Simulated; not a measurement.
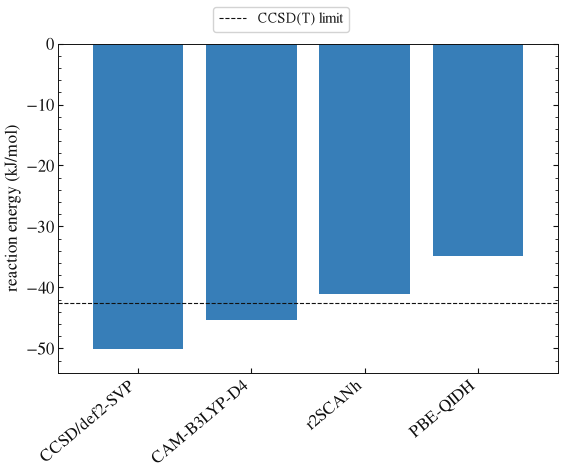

Electronic reaction energy of C₂H₆Cl₂Sn ([CH3][Sn]([CH3])([Cl])[Cl]) + C₂H₆O (CCO) → C₃H₈Cl₂OSn (CC[O][Sn]([CH3])([Cl])[Cl]) + CH₄ (C) (SMILES in brackets) at several levels (functionals in def2-TZVPP unless a basis is named), isolated molecules at PBE0-D4 triple-zeta geometries, minima by their frequencies, no zero-point or thermal terms. The line is frozen-core CCSD(T) at the basis limit (MP2 extrapolated from triple and quadruple zeta, plus CCSD(T) less MP2 in a smaller set). PBE-QIDH holds a correlation term that converges slowly with the basis, so part of the distance to the limit is basis error. No dispersion term is added to r2SCANh and PBE-QIDH. The distance of CCSD/def2-SVP to the limit includes basis error. Core potentials past Kr.

Question: What range do the values span, the line included?

Answer: From −50.0 kJ/mol (CCSD/def2-SVP) to −34.9 kJ/mol (PBE-QIDH).

Question: What do zero-point energy and temperature add?

Answer: Zero-point change −3.3 kJ/mol; at 298.15 K and 1 bar the CCSD(T) limit plus thermal terms gives an enthalpy of reaction of −43.6 and a free energy of −37.2 kJ/mol (harmonic PBE0-D4 modes, ideal gas).

Known limits of this run: outer-core shells are correlated without core-valence functions, which makes the correlated values less sure; spin-orbit coupling is left out, and with Sn it can shift these values; one conformer of each flexible molecule.
